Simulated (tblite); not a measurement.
**CH3BO (SMILES [H]B([H])([H])<-[C-]#[O+]): GFN2-xTB**

Aim: the vertical ionisation energy of CH3BO at GFN2-xTB, from 2 runs. The job is set up through a Python script.

Program for the calculation: tblite 0.8.0.

6 further runs of the same task are left out: 4 that didn't finish, 2 set aside as unsound or not needed.

### Step 1. The system as given

CH3BO: 6 atoms, total charge 0, spin state singlet. SMILES: `[H]B([H])([H])<-[C-]#[O+]`. The coordinates come from a GFN2-xTB relaxation.

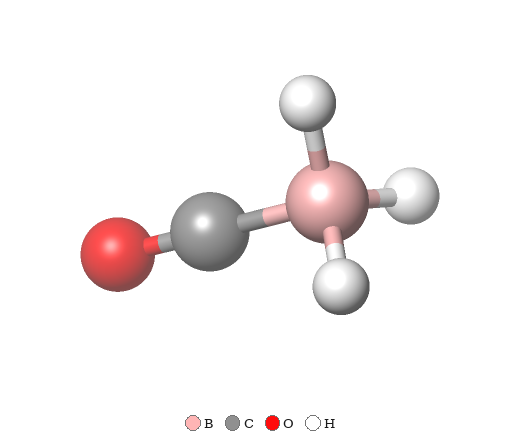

The structure, seen from a chosen angle (boron pink, carbon grey, oxygen red, hydrogen white).

### Step 2. Energy and one-electron properties at GFN2-xTB

Contents of script.py:

```python
import json
import numpy as np
from tblite.interface import Calculator

symbols = ["B", "C", "O", "H", "H", "H"]
numbers = np.array([5, 6, 8, 1, 1, 1])
positions = np.array([  # bohr
    [-0.025039, 0.009959, -0.975307],
    [0.022507, 0.014929, 1.809451],
    [0.083469, -0.015930, 3.966837],
    [2.126736, 0.007956, -1.610462],
    [-1.113767, 1.856656, -1.629511],
    [-1.093906, -1.873550, -1.561008],
])

calculator = Calculator("GFN2-xTB", numbers, positions, charge=0, uhf=0)
calculator.add("bond-orders")
calculator.add("molecular-multipoles")
result = calculator.singlepoint()

thr = 0.3
print(f"Total energy: {result.get('energy') * 627.5095:.8f} kcal/mol")
eps = np.atleast_2d(result.get("orbital-energies")) * 27.211386
occ = np.atleast_2d(result.get("orbital-occupations"))
filled = occ.sum(axis=0) if eps.shape[0] == 1 else occ[0]
homo = np.nonzero(filled > 0.5)[0].max()
print(f"HOMO {eps[0, homo]:.4f} eV")
if homo + 1 < eps.shape[1]:
    print(f"LUMO {eps[0, homo + 1]:.4f} eV, gap {eps[0, homo + 1] - eps[0, homo]:.4f} eV")
mu = result.get("dipole") * 2.541746
print(f"|mu|: {np.linalg.norm(mu):.4f} D, components " + " ".join(f"{c:.4f}" for c in mu))
q = result.get("charges")
print("atom     charge    atomic energy/Eh")
for i, (s, e) in enumerate(zip(symbols, result.get("energies"))):
    print(f"{s:<2}{i + 1:<3} {q[i]:9.4f} {e:14.6f}")
bo = result.get("bond-orders")
bo = bo[..., 0] if bo.ndim == 3 else bo
print("Wiberg-Mayer bond orders above {}:".format(thr))
for i in range(len(symbols)):
    for k in range(i):
        if bo[i, k] > thr:
            print(f"  {symbols[k]}{k + 1}-{symbols[i]}{i + 1}  {bo[i, k]:.3f}")
print("traceless quadrupole (xx xy yy xz yz zz, e bohr^2):", np.round(result.get("quadrupole"), 4))
out = {k: np.asarray(result.get(k)).tolist() for k in ("energy", "gradient", "charges", "dipole", "orbital-energies", "orbital-occupations", "bond-orders", "energies", "quadrupole")}
out.update(symbols=symbols, positions=(positions * 0.529177210903).tolist())
json.dump(out, open("results.json", "w"))
```

On the command line:

```
$ python script.py
```

The log of the run:

```text
------------------------------------------------------------
  cycle        total energy    energy error   density error
------------------------------------------------------------
      1     -8.768840141844  -8.8861212E+00   3.5590382E-01
      2     -8.859101632181  -9.0261490E-02   1.7132358E-01
      3     -8.877941577859  -1.8839946E-02   1.4272480E-01
      4     -8.930283777007  -5.2342199E-02   2.1138901E-02
      5     -8.931790305263  -1.5065283E-03   1.0596593E-02
      6     -8.931855883037  -6.5577774E-05   5.2202798E-03
      7     -8.931570722024   2.8516101E-04   6.4768176E-03
      8     -8.931929059731  -3.5833771E-04   5.3258740E-04
      9     -8.931928833920   2.2581069E-07   4.8668024E-04
     10     -8.931930637915  -1.8039947E-06   5.0938632E-05
     11     -8.931930652397  -1.4482483E-08   3.0385305E-05
     12     -8.931930658909  -6.5115486E-09   6.9304739E-06
------------------------------------------------------------

 total:                                   0.001 sec
Total energy: -5604.87134181 kcal/mol
HOMO -11.1204 eV
LUMO -7.2357 eV, gap 3.8847 eV
|mu|: 0.3288 D, components 0.0099 -0.0044 0.3287
atom     charge    atomic energy/Eh
B 1      0.0234      -1.356571
C 2      0.2040      -2.078124
O 3     -0.1465      -4.053531
H 4     -0.0262      -0.480772
H 5     -0.0283      -0.482012
H 6     -0.0264      -0.480921
Wiberg-Mayer bond orders above 0.3:
  B1-C2  1.099
  C2-O3  2.231
  B1-H4  0.825
  B1-H5  0.835
  B1-H6  0.826
traceless quadrupole (xx xy yy xz yz zz, e bohr^2): [ 1.4217  0.0078  1.416  -0.1787  0.0764 -2.8378]
```

Wall time 0.1 s (1 thread of Intel Xeon 6975P-C (Granite Rapids), shared host).

Atomic charges (e):

```tsv
atom	Mulliken
B1	+0.023
C2	+0.204
O3	-0.146
H4	-0.026
H5	-0.028
H6	-0.026
```

### Step 3. The doublet cation at the same level

Contents of xtb_job.py:

```python
# GFN2-xTB single point with population analysis
import json
import numpy as np
from tblite.interface import Calculator

symbols = ["B", "C", "O", "H", "H", "H"]
numbers = np.array([5, 6, 8, 1, 1, 1])
positions = np.array([  # bohr
    [-0.025039, 0.009959, -0.975307],
    [0.022507, 0.014929, 1.809451],
    [0.083469, -0.015930, 3.966837],
    [2.126736, 0.007956, -1.610462],
    [-1.113767, 1.856656, -1.629511],
    [-1.093906, -1.873550, -1.561008],
])

calculator = Calculator("GFN2-xTB", numbers, positions, charge=1, uhf=1)
calculator.add("bond-orders")
calculator.add("molecular-multipoles")
wfn = calculator.singlepoint()

thr = 0.1
print(f"Energy: {wfn.get('energy') * 627.5095:.8f} kcal/mol")
eps = np.atleast_2d(wfn.get("orbital-energies")) * 27.211386
occ = np.atleast_2d(wfn.get("orbital-occupations"))
filled = occ.sum(axis=0) if eps.shape[0] == 1 else occ[0]
homo = np.nonzero(filled > 0.5)[0].max()
print(f"HOMO {eps[0, homo]:.4f} eV")
if homo + 1 < eps.shape[1]:
    print(f"LUMO {eps[0, homo + 1]:.4f} eV, gap {eps[0, homo + 1] - eps[0, homo]:.4f} eV")
mu = wfn.get("dipole") * 2.541746
print(f"|mu|: {np.linalg.norm(mu):.4f} D, components " + " ".join(f"{c:.4f}" for c in mu))
q = wfn.get("charges")
print("atom     charge    atomic energy/Eh")
for i, (s, e) in enumerate(zip(symbols, wfn.get("energies"))):
    print(f"{s:<2}{i + 1:<3} {q[i]:9.4f} {e:14.6f}")
bo = wfn.get("bond-orders")
bo = bo[..., 0] if bo.ndim == 3 else bo
print("Wiberg-Mayer bond orders above {}:".format(thr))
for i in range(len(symbols)):
    for k in range(i):
        if bo[i, k] > thr:
            print(f"  {symbols[k]}{k + 1}-{symbols[i]}{i + 1}  {bo[i, k]:.3f}")
print("traceless quadrupole (xx xy yy xz yz zz, e bohr^2):", np.round(wfn.get("quadrupole"), 4))
out = {k: np.asarray(wfn.get(k)).tolist() for k in ("energy", "gradient", "charges", "dipole", "orbital-energies", "orbital-occupations", "bond-orders", "energies", "quadrupole")}
out.update(symbols=symbols, positions=(positions * 0.529177210903).tolist())
json.dump(out, open("results.json", "w"))
```

On the command line:

```
$ python xtb_job.py
```

The log of the run:

```text
------------------------------------------------------------
  cycle        total energy    energy error   density error
------------------------------------------------------------
      1     -8.322439478724  -8.4397206E+00   3.2495292E-01
      2     -8.348566665818  -2.6127187E-02   1.5868634E-01
      3     -8.349956843201  -1.3901774E-03   1.1518699E-01
      4     -8.382963689681  -3.3006846E-02   2.4441085E-02
      5     -8.385708368260  -2.7446786E-03   1.4891261E-02
      6     -8.386544601277  -8.3623302E-04   7.6352040E-03
      7     -8.386962260322  -4.1765905E-04   2.3272527E-03
      8     -8.386808615984   1.5364434E-04   4.5217418E-03
      9     -8.386980236598  -1.7162061E-04   8.3868074E-04
     10     -8.386983630808  -3.3942096E-06   5.1263962E-04
     11     -8.386985742334  -2.1115265E-06   1.4774008E-04
     12     -8.386985918699  -1.7636457E-07   9.0762033E-06
------------------------------------------------------------

 total:                                   0.001 sec
Energy: -5262.91334035 kcal/mol
HOMO -18.6832 eV
LUMO -14.1397 eV, gap 4.5435 eV
|mu|: 0.3285 D, components -0.0190 0.0185 -0.3274
atom     charge    atomic energy/Eh
B 1      0.0306      -1.319968
C 2      0.2559      -2.043318
O 3      0.0670      -3.947751
H 4      0.2142      -0.359322
H 5      0.2176      -0.357518
H 6      0.2146      -0.359108
Wiberg-Mayer bond orders above 0.1:
  B1-O3  0.663
  O3-H4  0.199
  H4-H5  0.193
  B1-H6  0.199
  H4-H6  0.193
traceless quadrupole (xx xy yy xz yz zz, e bohr^2): [-0.1021 -0.0601 -0.0556  0.1135 -0.0886  0.1577]
```

Run time: 0.1 s. Hardware: 1 thread of Intel Xeon 6975P-C (Granite Rapids), shared host.

Atomic charges (e):

```tsv
atom	Mulliken
B1	+0.031
C2	+0.256
O3	+0.067
H4	+0.214
H5	+0.218
H6	+0.215
```

### Step 4. What came out

Level: GFN2-xTB.

| quantity | value |
| --- | --- |
| singlet CH3BO: total energy | -8.93193 Eh |
| singlet CH3BO: dipole moment | 0.33 D |
| singlet CH3BO: HOMO energy | -11.12 eV |
| singlet CH3BO: LUMO energy | -7.24 eV |
| singlet CH3BO: HOMO–LUMO gap | 3.88 eV |
| singlet CH3BO: largest force on an atom | 0.028 eV/Å |
| doublet cation: total energy | -8.38699 Eh |
| doublet cation: HOMO energy (as the program lists it) | -18.68 eV |
| doublet cation: LUMO energy (as the program lists it) | -14.14 eV |
| doublet cation: largest force on an atom | 3.688 eV/Å |
| vertical ionisation energy (to the doublet cation) | 14.829 eV |

In words: Removing an electron at fixed nuclei costs 14.83 eV (342 kcal/mol). No empirical shift is applied, and without it xTB methods put this difference several eV too high.
